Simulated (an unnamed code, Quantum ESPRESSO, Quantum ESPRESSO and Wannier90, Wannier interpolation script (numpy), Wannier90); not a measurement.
# Berry curvature and Hall response of 2H RuBr2 monolayer

Aim: the intrinsic anomalous Hall and Nernst conductivities of 2H RuBr2 monolayer, and how far they are converged.

Main program and level: Quantum ESPRESSO and Wannier90; PBE with U = 1 eV on Ru, plane waves, spinors with spin–orbit coupling; Wannier interpolation.

**1. The structure**

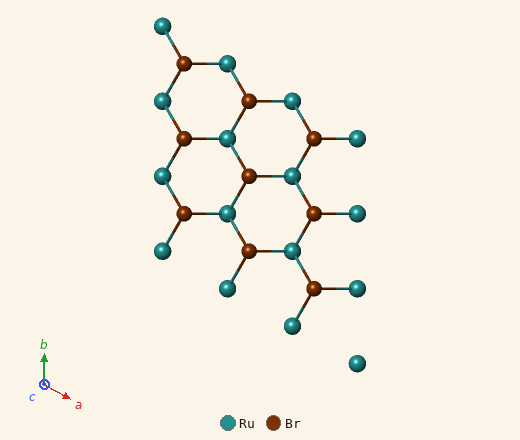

The cell as given, from above (ruthenium teal, bromine brown). 3×3×1 cells are drawn. Bonds to atoms that aren't drawn are left out. Some periodic images of atoms are drawn too.

The cell holds 3 atoms: 1 Ru and 2 Br. Its edges and angles: a = 3.389 Å, b = 3.389 Å, c = 16.450 Å, α = 90.0°, β = 90.0°, γ = 120.0°. own sheet built from covalent radii, 13 A of vacuum; start for a relaxation. Vacuum lies along c.

 

**2. Coarse relaxation**

The built sheet is only a guess, so atoms and in-plane cell are relaxed first, cheaply: no spin–orbit coupling and a coarse mesh. The height of the cell is held.

input.yaml reads:

```yaml
crystal:
  lattice:
    - [3.38884, 0.0, 0.0]
    - [-1.69442, 2.934822, 0.0]
    - [0.0, 0.0, 16.45]
  atoms:
    - { symbol: Ru, position: [0.0, 0.0, 0.5], spin: 2.0 }
    - { symbol: Br, position: [0.33333333, 0.66666667, 0.60471691] }
    - { symbol: Br, position: [0.33333333, 0.66666667, 0.39528309] }
magnetization:
  spin_polarized: true
kpoints:
  mp_grid: { grid: [6, 6, 1] }
scf:
  occupations: { method: fermi_dirac, width: 0.05 }
  max_iter: 100
hamiltonian:
  xc: pbe
  hubbard: { sites: [{ species: Ru, l: d, u_eff: 1.0 }] }
relax:
  adjacent_minimum: "off"
  f_tol: 0.05
  max_steps: 40
  cell: { fix: [c, alpha, beta] }
```

Started as:

```bash
$ dft run input.yaml --threads 4 --pin off --max-ram 10240MiB --backend cpu --events-out ev --progress --plain --runs-dir out
```

Numbers of over 12 decimals in the logs are rounded to 6 here.

What it wrote:

```text
Ru: projections on atomic orbitals take those of the free atom [Ar 3d10] 4s2 4p6 4d7 5s1, of charge +0.00 (hamiltonian.pseudopotentials.projection_atoms); the dataset's partial waves leave at most 8.1e-6 of an orbital's norm unspanned inside its sphere
[...]
cell:  # Å, volume = 190.7583 Å³
    - [3.659261, 0, 0.0]
    - [-1.829631, 3.169013, 0.0]
    - [0.0, 0.0, 16.45]
  atoms:
    - { symbol: Ru, position: [3.7007434429898756e-17, 3.289549685743081e-17, 0.5] }
    - { symbol: Br, position: [0.333333, 0.666667, 0.605676] }
    - { symbol: Br, position: [0.333333, 0.666667, 0.394324] }
[key lines of the parts left out:]
SCF converged after 8 iterations
Magnetization: 3.9872 μB (16.9936 up, 13.0064 down)
Free energy (F): -11443.575655 eV
Fermi energy:    -0.478469 eV
P = ⅓ Tr σ = 0.0258 GPa (0.258 kbar)
```

The job ended after 4.9 s (4 threads of Intel Xeon 6975P-C (Granite Rapids), shared host; peak memory 0.54 GiB; 16 s of CPU time).

Step by step:

| step | energy less that of the first step (eV) | largest force component (eV/Å) | pressure (GPa) | volume (Å³) |
| --- | --- | --- | --- | --- |
| 1 | 0.0000 | 1.1510 | 4.64 | 163.61 |
| 2 | -0.3311 | 0.3913 | -0.07 | 180.17 |
| 3 | -0.3830 | 0.1130 | 0.07 | 192.96 |
| 4 | -0.3860 | 0.0031 | 0.00 | 190.76 |
| 5* | -0.3888 | 0.0031 | 0.03 | 190.76 |

Relaxation steps marked * repeat the geometry before them on a plane-wave basis chosen anew for their cell, so energy and pressure can jump there.

The run keeps the 12 symmetry operations that it works with, so distortions that break them were not tested.

```csv
cell as run,before,after,change
a (Å),3.389,3.659,+8.0 %
b (Å),3.389,3.659,+8.0 %
```

The atoms that moved most (Å, along periodic axes as changes of fractional coordinates times the final cell, across vacuum about the mean position):

| atom | dx | dy | dz | length |
| --- | --- | --- | --- | --- |
| Br2 | 0.000 | 0.000 | 0.016 | 0.016 |
| Br3 | 0.000 | 0.000 | -0.016 | 0.016 |

The relaxed structure:

```cif
data_structure
_symmetry_space_group_name_H-M 'P 1'
_symmetry_Int_Tables_number 1
_cell_length_a 3.6593
_cell_length_b 3.6593
_cell_length_c 16.4500
_cell_angle_alpha 90.000
_cell_angle_beta 90.000
_cell_angle_gamma 120.000
_cell_volume 190.76
loop_
_atom_site_label
_atom_site_type_symbol
_atom_site_fract_x
_atom_site_fract_y
_atom_site_fract_z
_atom_site_occupancy
Ru1 Ru 0.00000 0.00000 0.50000 1
Br2 Br 0.33333 0.66667 0.60568 1
Br3 Br 0.33333 0.66667 0.39432 1
```

**3. Relaxation**

A finer mesh and a tighter force limit carry the relaxation on; a new start also renews the basis for the changed cell.

input.yaml, the sections that differ from step 2:

```yaml
crystal:
  lattice:
    - [3.6592614975, 0.0, 0.0]
    - [-1.8296307488, 3.169013416, 0.0]
    - [0.0, 0.0, 16.45]
  atoms:
    - { symbol: Ru, position: [0.0, 0.0, 0.5], spin: 2.0 }
    - { symbol: Br, position: [0.3333333333, 0.6666666667, 0.605676106] }
    - { symbol: Br, position: [0.3333333333, 0.6666666667, 0.394323894] }
kpoints:
  mp_grid: { grid: [8, 8, 1] }
relax:
  adjacent_minimum: "off"
  f_tol: 0.01
  max_steps: 60
  cell: { fix: [c, alpha, beta] }
# magnetization, scf, hamiltonian: as in step 2
```

What it wrote:

```text
[...]
Crystal: 3 atoms, lattice volume = 190.758 Å³
Basis set: ecut = 420 eV, 3691 PW (Γ), exchange–correlation on 50×50×240 points (8 copies of the dense FFT grid, shifted against one another)
Bands: 20, of which v1, the nominal top of the filled ones, is band 15 counted from 1 (14 counted from 0)
Symmetry: 12 space group operations
[...]
--- Relaxed structure (2 steps of the walk, 2 accepted, 1 SCFs on fresh bases) ---
[...]
cell:  # Å, volume = 191.3227 Å³
    - [3.664671, 2.891017149593399e-11, 0.0]
    - [-1.832335, 3.173698, 0.0]
    - [0.0, 0.0, 16.45]
  atoms:
    - { symbol: Ru, position: [0.0, -2.8783559898885975e-17, 0.5] }
    - { symbol: Br, position: [0.333333, 0.666667, 0.605520] }
    - { symbol: Br, position: [0.333333, 0.666667, 0.394480] }
[key lines of the parts left out:]
SCF converged after 8 iterations
Magnetization: 3.9943 μB (16.9971 up, 13.0029 down)
Free energy (F): -11443.577089 eV
Fermi energy:    -0.462443 eV
P = ⅓ Tr σ = 0.0129 GPa (0.129 kbar)
```

Wall time 4.7 s (4 threads); peak memory 0.56 GiB.

The steps of the relaxation:

```csv
step,energy less that of the first step (eV),largest force component (eV/Å),pressure (GPa),volume (Å³)
1,0.0000,0.0008,0.04,190.76
2,-0.0001,0.0058,0.01,191.32
3*,-0.0001,0.0058,0.01,191.32
```

Relaxation steps marked * repeat the geometry before them on a plane-wave basis chosen anew for their cell, so energy and pressure can jump there.

Forces are held to the 12 operations that the run works with; a distortion that breaks them can't arise in this run.

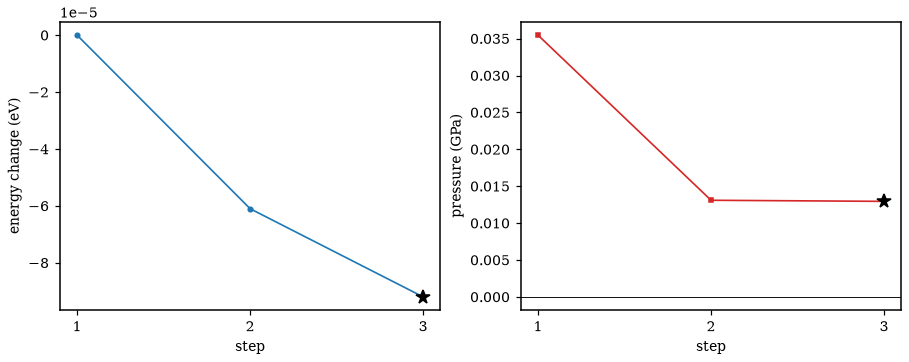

Energy and pressure along the relaxation. Stars mark steps on a basis chosen anew.

```
cell as run  before  after  change
      a (Å)   3.659  3.665  +0.1 %
      b (Å)   3.659  3.665  +0.1 %
```

The relaxed structure:

```cif
data_structure
_symmetry_space_group_name_H-M 'P 1'
_symmetry_Int_Tables_number 1
_cell_length_a 3.6647
_cell_length_b 3.6647
_cell_length_c 16.4500
_cell_angle_alpha 90.000
_cell_angle_beta 90.000
_cell_angle_gamma 120.000
_cell_volume 191.32
loop_
_atom_site_label
_atom_site_type_symbol
_atom_site_fract_x
_atom_site_fract_y
_atom_site_fract_z
_atom_site_occupancy
Ru1 Ru 0.00000 0.00000 0.50000 1
Br2 Br 0.33333 0.66667 0.60552 1
Br3 Br 0.33333 0.66667 0.39448 1
```

The relaxations use PAW potentials, the runs below norm-conserving ones.

**4. The state with spin–orbit coupling**

Without spin–orbit coupling the anomalous Hall conductivity of a collinear magnet vanishes, so the run uses two-component states. It also sets the energy scale for the windows of the Wannier step. With the coupling on, the direction of the moments lowers the symmetry and decides which components may be finite.

Starting order: parallel moments, majority spin along (0.00, 0.00, 1.00).

scf.in reads:

```
&control
  calculation = 'scf', prefix = 'w', outdir = './tmp', pseudo_dir = './pseudo'
/
&system
  ibrav = 0, nat = 3, ntyp = 2
  ecutwfc = 85
  occupations = 'smearing', smearing = 'fd', degauss = 0.003675
  nbnd = 39
  noncolin = .true., lspinorb = .true.
  starting_magnetization(1) = 0.188, angle1(1) = 0.0000, angle2(1) = 0.0000
/
&electrons
  conv_thr = 1e-09, mixing_beta = 0.4, mixing_mode = 'TF', electron_maxstep = 100
/
CELL_PARAMETERS angstrom
 3.66467080 0.00000000 0.00000000
 -1.83233540 3.17369801 0.00000000
 0.00000000 0.00000000 16.45000000
ATOMIC_SPECIES
 Ru 1.0 Ru.upf
 Br 1.0 Br.upf
ATOMIC_POSITIONS crystal
 Ru 0.00000000 -0.00000000 0.50000000
 Br 0.33333333 0.66666667 0.60552017
 Br 0.33333333 0.66666667 0.39447983
K_POINTS automatic
 7 7 1 0 0 0
HUBBARD ortho-atomic
 U Ru-4d 1.0
```

Started as:

```bash
$ OMP_NUM_THREADS=1 mpirun -n 4 pw.x -nk 4 -in scf.in > scf.out
```

What it wrote:

```text
[excerpt: banner, timings and solver notes left out]
Program PWSCF v.7.5 starts
     bravais-lattice index     =            0
     lattice parameter (alat)  =       6.9252  a.u.
     unit-cell volume          =    1291.1095 (a.u.)^3
     number of atoms/cell      =            3
     number of atomic types    =            2
     number of electrons       =        30.00
     number of Kohn-Sham states=           39
     kinetic-energy cutoff     =      85.0000  Ry
     charge density cutoff     =     340.0000  Ry
     scf convergence threshold =      1.0E-09
     mixing beta               =       0.4000
     number of iterations used =            8  TF        mixing
     Exchange-correlation= PBE
                           (   1   4   3   4   0   0   0)
     Noncollinear calculation with spin-orbit
     Hubbard projectors: ortho-atomic
     Hubbard parameters of DFT+U (Dudarev formulation) in eV:
     U(Ru-4d) =  1.0000
     Internal variables: lda_plus_u =T, lda_plus_u_kind = 0
     Internal variables: orbital_resolved =F, hub_pot_fix =F, apply_U = F
     celldm(1)=   6.925224  celldm(2)=   0.000000  celldm(3)=   0.000000
     celldm(4)=   0.000000  celldm(5)=   0.000000  celldm(6)=   0.000000
     crystal axes: (cart. coord. in units of alat)
               a(1) = (   1.000000   0.000000   0.000000 )
               a(2) = (  -0.500000   0.866025   0.000000 )
               a(3) = (   0.000000   0.000000   4.488807 )
     reciprocal axes: (cart. coord. in units 2 pi/alat)
               b(1) = (  1.000000  0.577350 -0.000000 )
               b(2) = (  0.000000  1.154701  0.000000 )
               b(3) = (  0.000000 -0.000000  0.222776 )
     PseudoPot. # 1 for Ru read from file:
     ./pseudo/Ru.upf
     Pseudo is Norm-conserving + core correction, Zval = 16.0
     Generated using ONCVPSP code by D. R. Hamann
     PseudoPot. # 2 for Br read from file:
     ./pseudo/Br.upf
     Pseudo is Norm-conserving + core correction, Zval =  7.0
     Generated using ONCVPSP code by D. R. Hamann
     atomic species   valence    mass     pseudopotential
     Ru               16.00     1.00000     Ru( 1.00)
     Br                7.00     1.00000     Br( 1.00)
     12 Sym. Ops. (no inversion) found
   Cartesian axes
     site n.     atom                  positions (alat units)
         1        Ru     tau(   1) = (   0.0000000   0.0000000   2.2444035  )
[... cut ...]
    -2.8972  -2.1856  -1.8474  -1.3369  -1.1428  -0.7054   0.1714   0.2441
     1.0088   1.4029   3.9240   4.6769   5.2881   5.6899   6.4598
          k =-0.1429 0.5774 0.0000 ( 17112 PWs)   bands (ev):
   -74.2228 -71.9034 -46.1467 -45.3558 -43.3214 -41.9496 -41.2653 -40.8494
   -15.5524 -15.3661 -15.1963 -14.9768  -5.8680  -5.6933  -5.3681  -5.2389
    -4.7095  -4.6973  -4.4895  -3.8414  -3.8403  -3.6774  -3.4439  -3.3150
    -2.9697  -2.3480  -1.8883  -1.0575  -0.9414  -0.7658   0.0676   0.3723
     1.2647   1.4051   3.5859   4.2700   5.1224   5.6803   6.8527
          k =-0.2857 0.4949 0.0000 ( 17106 PWs)   bands (ev):
   -74.2226 -71.9034 -46.1474 -45.3558 -43.3219 -41.9498 -41.2653 -40.8507
   -15.5303 -15.3488 -15.1695 -14.9581  -5.8199  -5.4764  -5.2083  -5.0587
    -4.5772  -4.5300  -4.4944  -4.4720  -3.9972  -3.9296  -3.8664  -3.5787
    -2.9915  -2.3913  -1.6582  -1.1820  -0.8475  -0.7259  -0.1500   0.5280
     1.1465   1.4773   4.0429   4.7097   4.9704   5.5410   6.9385
     the Fermi energy is    -0.4060 ev
!    total energy              =    -264.99077146 Ry
     estimated scf accuracy    <          3.8E-10 Ry
     smearing contrib. (-TS)   =      -0.00007038 Ry
     internal energy E=F+TS    =    -264.99070108 Ry
     The total energy is F=E-TS. E is the sum of the following terms:
     one-electron contribution =    -841.82331047 Ry
     hartree contribution      =     422.84110925 Ry
     xc contribution           =     -54.80017986 Ry
     ewald contribution        =     208.75069339 Ry
     Hubbard energy            =       0.04098660 Ry
     total magnetization       =     0.00     0.00     3.95 Bohr mag/cell
     absolute magnetization    =     3.97 Bohr mag/cell
     convergence has been achieved in  22 iterations
     XML data file, charge density, pseudopotentials, collected wavefunctions
     Called by init_run:
     Called by electrons:
     Called by c_bands:
     Called by *egterg:
     Called by h_psi:
     General routines
     Parallel routines
     Hubbard U routines
=------------------------------------------------------------------------------=
   JOB DONE.
=------------------------------------------------------------------------------=
Note: The following floating-point exceptions are signalling: IEEE_UNDERFLOW_FLAG IEEE_DENORMAL
Note: The following floating-point exceptions are signalling: IEEE_UNDERFLOW_FLAG IEEE_DENORMAL
Note: The following floating-point exceptions are signalling: IEEE_UNDERFLOW_FLAG IEEE_DENORMAL
Note: The following floating-point exceptions are signalling: IEEE_UNDERFLOW_FLAG IEEE_DENORMAL
Note: The following floating-point exceptions are signalling: IEEE_UNDERFLOW_FLAG IEEE_DENORMAL
Note: The following floating-point exceptions are signalling: IEEE_UNDERFLOW_FLAG IEEE_DENORMAL
Note: The following floating-point exceptions are signalling: IEEE_UNDERFLOW_FLAG IEEE_DENORMAL
```

This step gave:

```
Fermi energy           : -0.406 eV
magnetization          : 0, 0, 3.95 μB
absolute magnetization : 3.97 μB
```

Spin moment in the sphere by atom:

```
atom  x (μB)  y (μB)  z (μB)  size
 Ru1    0.00    0.00    2.94  2.94
 Br2    0.00    0.00    0.30  0.30
 Br3    0.00    0.00    0.30  0.30
```

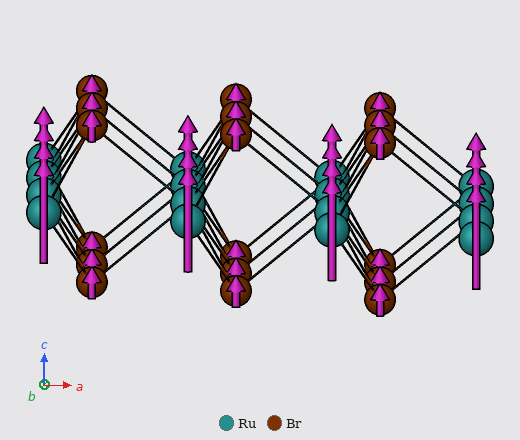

Spin moment in the sphere as arrows, the longest 2.94 μB. Each arrow also spans its atom, so small moments look longer than they are. Bonds to atoms that aren't drawn are left out. 3×3×1 cells are drawn. Some periodic images of atoms are drawn too.

The run ends ferromagnetic, in the typed pattern.

**5. States along a path**

A path that lies mostly off the mesh serves as the test of the interpolation.

bands.in reads:

```
&control
  calculation = 'bands', prefix = 'w', outdir = './tmp', pseudo_dir = './pseudo', verbosity = 'low'
/
&system
  ibrav = 0, nat = 3, ntyp = 2
  ecutwfc = 85
  occupations = 'smearing', smearing = 'fd', degauss = 0.003675
  nbnd = 39
  noncolin = .true., lspinorb = .true.
  starting_magnetization(1) = 0.188, angle1(1) = 0.0000, angle2(1) = 0.0000
/
&electrons
  conv_thr = 1e-09, mixing_beta = 0.4, mixing_mode = 'TF', electron_maxstep = 100, diago_full_acc = .true.
/
CELL_PARAMETERS angstrom
 3.66467080 0.00000000 0.00000000
 -1.83233540 3.17369801 0.00000000
 0.00000000 0.00000000 16.45000000
ATOMIC_SPECIES
 Ru 1.0 Ru.upf
 Br 1.0 Br.upf
ATOMIC_POSITIONS crystal
 Ru 0.00000000 -0.00000000 0.50000000
 Br 0.33333333 0.66666667 0.60552017
 Br 0.33333333 0.66666667 0.39447983
K_POINTS crystal_b
4
 0.00000000 0.00000000 0.00000000 10
 0.50000000 0.00000000 0.00000000 10
 0.33333333 0.33333333 0.00000000 10
 0.00000000 0.00000000 0.00000000 10
HUBBARD ortho-atomic
 U Ru-4d 1.0
```

Started as:

```bash
$ OMP_NUM_THREADS=1 mpirun -n 4 pw.x -nk 4 -in bands.in > bands.out
```

What it wrote:

```text
[excerpt: banner, timings and solver notes left out]
[banner, memory and clock lines left out]
     bravais-lattice index     =            0
     lattice parameter (alat)  =       6.9252  a.u.
     unit-cell volume          =    1291.1095 (a.u.)^3
     number of atoms/cell      =            3
     number of atomic types    =            2
     number of electrons       =        30.00
     number of Kohn-Sham states=           39
     kinetic-energy cutoff     =      85.0000  Ry
     charge density cutoff     =     340.0000  Ry
     Exchange-correlation= PBE
[...]
Hubbard U routines
Note: The following floating-point exceptions are signalling: IEEE_UNDERFLOW_FLAG IEEE_DENORMAL
Note: The following floating-point exceptions are signalling: IEEE_UNDERFLOW_FLAG IEEE_DENORMAL
Note: The following floating-point exceptions are signalling: IEEE_UNDERFLOW_FLAG IEEE_DENORMAL
Note: The following floating-point exceptions are signalling: IEEE_UNDERFLOW_FLAG IEEE_DENORMAL
Note: The following floating-point exceptions are signalling: IEEE_UNDERFLOW_FLAG IEEE_DENORMAL
Note: The following floating-point exceptions are signalling: IEEE_UNDERFLOW_FLAG IEEE_DENORMAL
Note: The following floating-point exceptions are signalling: IEEE_UNDERFLOW_FLAG IEEE_DENORMAL
```

Hardware: 4 MPI ranks.

**6. Non-self-consistent run**

This interface needs every point of a uniform mesh, without symmetry, and many empty states for the outer window.

nscf.in reads:

```
&control
  calculation = 'nscf', prefix = 'w', outdir = './tmp', pseudo_dir = './pseudo', verbosity = 'low'
/
&system
  ibrav = 0, nat = 3, ntyp = 2
  ecutwfc = 85
  occupations = 'smearing', smearing = 'fd', degauss = 0.003675
  nbnd = 102
  noncolin = .true., lspinorb = .true.
  starting_magnetization(1) = 0.188, angle1(1) = 0.0000, angle2(1) = 0.0000
  nosym = .true., noinv = .true.
/
&electrons
  conv_thr = 1e-09, mixing_beta = 0.4, mixing_mode = 'TF', electron_maxstep = 100, diago_full_acc = .true.
/
CELL_PARAMETERS angstrom
 3.66467080 0.00000000 0.00000000
 -1.83233540 3.17369801 0.00000000
 0.00000000 0.00000000 16.45000000
ATOMIC_SPECIES
 Ru 1.0 Ru.upf
 Br 1.0 Br.upf
ATOMIC_POSITIONS crystal
 Ru 0.00000000 -0.00000000 0.50000000
 Br 0.33333333 0.66666667 0.60552017
 Br 0.33333333 0.66666667 0.39447983
K_POINTS crystal
16
 0.0000000000 0.0000000000 0.0000000000 0.06250000
 0.0000000000 0.2500000000 0.0000000000 0.06250000
 0.0000000000 0.5000000000 0.0000000000 0.06250000
 ... (the rest of the uniform mesh)
HUBBARD ortho-atomic
 U Ru-4d 1.0
```

Started as:

```bash
$ OMP_NUM_THREADS=1 mpirun -n 4 pw.x -nk 4 -in nscf.in > nscf.out
```

What it wrote:

```text
[excerpt: banner, timings and solver notes left out]
[banner, memory and clock lines left out]
     bravais-lattice index     =            0
     lattice parameter (alat)  =       6.9252  a.u.
     unit-cell volume          =    1291.1095 (a.u.)^3
     number of atoms/cell      =            3
     number of atomic types    =            2
     number of electrons       =        30.00
     number of Kohn-Sham states=          102
     kinetic-energy cutoff     =      85.0000  Ry
     charge density cutoff     =     340.0000  Ry
[...]
Note: The following floating-point exceptions are signalling: IEEE_UNDERFLOW_FLAG IEEE_DENORMAL
Note: The following floating-point exceptions are signalling: IEEE_UNDERFLOW_FLAG IEEE_DENORMAL
Note: The following floating-point exceptions are signalling: IEEE_UNDERFLOW_FLAG IEEE_DENORMAL
Note: The following floating-point exceptions are signalling: IEEE_UNDERFLOW_FLAG IEEE_DENORMAL
Note: The following floating-point exceptions are signalling: IEEE_UNDERFLOW_FLAG IEEE_DENORMAL
Note: The following floating-point exceptions are signalling: IEEE_UNDERFLOW_FLAG IEEE_DENORMAL
[key lines of the parts left out:]
the Fermi energy is    -0.3477 ev
```

**7. The interface to Wannier90**

Overlaps between neighbouring points give spreads and the position operator; the spin matrices serve the spin current.

pw2wan.in reads:

```
&inputpp
  outdir = './tmp', prefix = 'w', seedname = 'w'
  write_mmn = .true., write_amn = .true., write_spn = .true., spn_formatted = .true.
/
```

Started as:

```bash
$ OMP_NUM_THREADS=1 mpirun -n 4 pw2wannier90.x -in pw2wan.in > pw2wannier90.out
```

What it wrote:

```text
[excerpt: banner, timings and solver notes left out]
[banner, memory and clock lines left out]
     Reading nscf_save data
     ./tmp/w.save/
     IMPORTANT: XC functional enforced from input :
     Exchange-correlation= PBE
                           (   1   4   3   4   0   0   0)
     Any further DFT definition will be discarded
     Please, verify this is what you really want
     Reading collected, re-writing distributed wavefunctions
      Spin CASE ( non-collinear )
  Wannier mode is: standalone
  -----------------
  *** Reading nnkp
  -----------------
[...]
0.000000    0.000000    2.244404  2  1  1    1.000000
[... cut ...]
  *** Compute  A projections
  Number of local k points =       16
  AMN calculated
  ---------------
  *** Compute  M
  ---------------
  Number of local k points =       16
  MMN calculated
  ------------------
  *** Compute  Spin
  ------------------
  Number of local k points =       16
  SPIN calculated
  *** Orbital terms are not computed
  *** SHC terms are not computed
  ----------------
  *** Write bands
  ----------------
  *** Plot info is not printed
  *** Parity info is not printed
  ------------
  *** Stop pp
  ------------
     Internal routines:
     Internal routines:
```

[end of part 1 of 3]

[Logs and program files are shortened in this print: banners, set-up blocks, solver, clock and traceback lines can be left out without a mark of their own.]

[Logs are printed without paths, hosts, clocks, repeated set-up lines and the standing remarks that a program may print on its own settings, such as how far it seeks lower states.]

[Hosts, paths, dates, database ids (printed as entryN), source tags and the programs' standing remarks are cut or masked in the printed files.]

[Where a cell is said to come from a database of computed structures, the database is the Materials Project.]

[Lattice constants of own cells that a recipe calls measured were typed without a cited source.]
